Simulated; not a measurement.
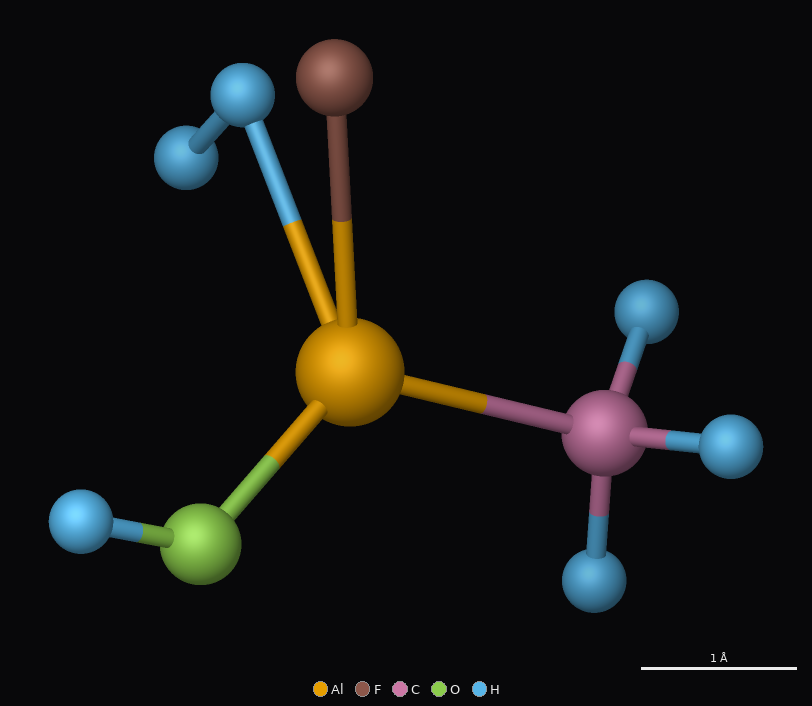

Starting geometry of the run.

Input:

```yaml
crystal:
  periodic: [false, false, false]
  atoms:
    - {symbol: Al, position_ang: [-0.325831, 0.054268, -0.211688]}
    - {symbol: F, position_ang: [-0.130947, 2.141202, 0.024452]}
    - {symbol: C, position_ang: [0.699752, -1.003163, 1.019501]}
    - {symbol: O, position_ang: [-1.837177, -0.361504, -0.844241]}
    - {symbol: H, position_ang: [0.486451, 1.669262, -0.901936]}
    - {symbol: H, position_ang: [0.837706, 1.005948, -1.535000]}
    - {symbol: H, position_ang: [1.757945, -0.701844, 1.029621]}
    - {symbol: H, position_ang: [0.305890, -0.890724, 2.042745]}
    - {symbol: H, position_ang: [0.644535, -2.071056, 0.756272]}
    - {symbol: H, position_ang: [-2.438324, 0.157612, -1.379626]}
basis:
  gaussian: {orbitals: def2-SVP}
hamiltonian: {xc: pbe0, dispersion: d4}
saddle:
  f_tol: 0.04
  max_steps: 70
  order_check: false
  mode_guess:
    - [0.4886, -0.5142, -0.7727]
    - [0.6030, 0.5991, -0.6542]
    - [0.0000, 0.0000, 0.0000]
    - [0.0000, 0.0000, 0.0000]
    - [-0.8683, 1.0658, 1.4109]
    - [-0.2233, -1.1507, 0.0160]
    - [0.0000, 0.0000, 0.0000]
    - [0.0000, 0.0000, 0.0000]
    - [0.0000, 0.0000, 0.0000]
    - [0.0000, 0.0000, 0.0000]
```

What the program printed (its end):

```
these checks for a lower state are left out or cut short: starts, cluster_reference, orbital_swaps, neighbouring_geometries, increment
934 factors; integrals over basis functions are off by at most 6.4e-4 eV
mean field -12480.85158623 eV, -458.6628359690 hartree, gradient 9.2e-6 eV, S^2 0.000000; 0 other end points of the search recorded, 0 dependent functions left out
the calculation of the forces begins
reference -12480.85161892 eV, -458.6628371702 hartree; 21, 21 occupied and 69, 69 virtual orbitals, 934 factors
these checks for a lower state are left out or cut short: stability, starts, cluster_reference, orbital_swaps, neighbouring_geometries, increment
934 factors; integrals over basis functions are off by at most 6.4e-4 eV
mean field -12480.85131277 eV, -458.6628259193 hartree, gradient 1.3e-6 eV, S^2 0.000000; 0 other end points of the search recorded, 0 dependent functions left out
the calculation of the forces begins
reference -12480.85134546 eV, -458.6628271206 hartree; 21, 21 occupied and 69, 69 virtual orbitals, 934 factors
these checks for a lower state are left out or cut short: stability, starts, cluster_reference, orbital_swaps, neighbouring_geometries, increment
934 factors; integrals over basis functions are off by at most 6.4e-4 eV
mean field -12480.85023896 eV, -458.6627864577 hartree, gradient 6.3e-7 eV, S^2 0.000000; 0 other end points of the search recorded, 0 dependent functions left out
the calculation of the forces begins
reference -12480.85027149 eV, -458.6627876531 hartree; 21, 21 occupied and 69, 69 virtual orbitals, 934 factors
these checks for a lower state are left out or cut short: stability, starts, cluster_reference, orbital_swaps, neighbouring_geometries, increment
934 factors; integrals over basis functions are off by at most 6.4e-4 eV
mean field -12480.85234503 eV, -458.6628638544 hartree, gradient 2.2e-6 eV, S^2 0.000000; 0 other end points of the search recorded, 0 dependent functions left out
the calculation of the forces begins
reference -12480.85237767 eV, -458.6628650538 hartree; 21, 21 occupied and 69, 69 virtual orbitals, 934 factors
saddle step  70: F+E_penalty+E_count = -12480.93875530 eV  max|allowed force component| = 9.981e-2 eV/Å  curvature = +0.0409 eV/Å²  mode residual = 4.56e-1 eV/Å²  Δτ_max = 0.0520 Å  (1 rotations, 4 force calls, 75 SCF iters)  cluster: 3 rotations left out, max|force component along them| = 3.701e-8 eV/Å
Error: the saddle search did not converge after 70 steps: max|allowed force component| = 9.98e-2 eV/Å (threshold 4.0e-2). At the last step the curvature along the mode is +0.041 eV/Å² (extrapolated from the last rotation, not read by a force call), not resolved as negative, so the search is still climbing. That curvature's residual is 4.56e-1 eV/Å². Where the curvature misses the negative of `saddle.curvature_tol` by less than that, a larger `saddle.rotation.max_rotations` or a tighter `saddle.rotation.residual_tol` may find a negative one. To go on, start nearer the saddle, give a better `saddle.mode_guess`, or set a larger `saddle.max_steps` (a set value also replaces the default of 250 for a search that goes on from a second negative curvature), or search again from the last step's geometry and mode. From 56 of its steps before the last this search moved with no negative curvature along its mode to follow. A search started from a geometry of this one does not count those moves and, where it converges, warns only of its own. Where this run's directory can be resumed (`checkpoint.write`), a resume goes on for up to `saddle.max_steps` more
F+E_penalty+E_count at the last step = -12480.93875530 eV
to start another search from the last step: its geometry and its mode (saddle.mode_guess, Cartesian):
  atoms:
    - { symbol: Al, position_ang: [-0.21797372, -1.15789832, -0.86438854] }
    - { symbol: F, position_ang: [0.54408068, 4.28484550, 0.12551207] }
    - { symbol: C, position_ang: [0.68612341, -1.32548634, 0.85253434] }
    - { symbol: O, position_ang: [-1.70657474, -0.31979768, -0.81835526] }
    - { symbol: H, position_ang: [0.05508410, 4.44562571, 0.89081075] }
    - { symbol: H, position_ang: [0.30881966, -1.74270725, -2.25236170] }
    - { symbol: H, position_ang: [1.64832259, -0.78592130, 0.86389075] }
    - { symbol: H, position_ang: [0.05406457, -0.90162372, 1.64905566] }
    - { symbol: H, position_ang: [0.90812425, -2.37368331, 1.11353010] }
    - { symbol: H, position_ang: [-2.28007079, -0.12335228, -1.56012817] }
  mode_guess:
    - [-0.00856982, -0.24837636, -0.07500449]
    - [0.03106508, 0.70334805, 0.11729189]
    - [-0.00406459, -0.09392070, -0.04624404]
    - [0.09920786, -0.05112035, -0.05302531]
    - [0.00016240, 0.32035726, 0.17405048]
    - [-0.10878099, -0.46896495, -0.04450388]
    - [-0.03276575, -0.04024843, -0.05277948]
    - [-0.04182233, -0.04001074, -0.10172016]
    - [0.04038015, -0.05560279, 0.07049468]
    - [0.02518800, -0.02546100, 0.01144033]
```

The run did not converge.

The run behind this (10 atoms in its input) lasted 2.9 min of wall time on 4 threads (processor not recorded). The program was a development build.
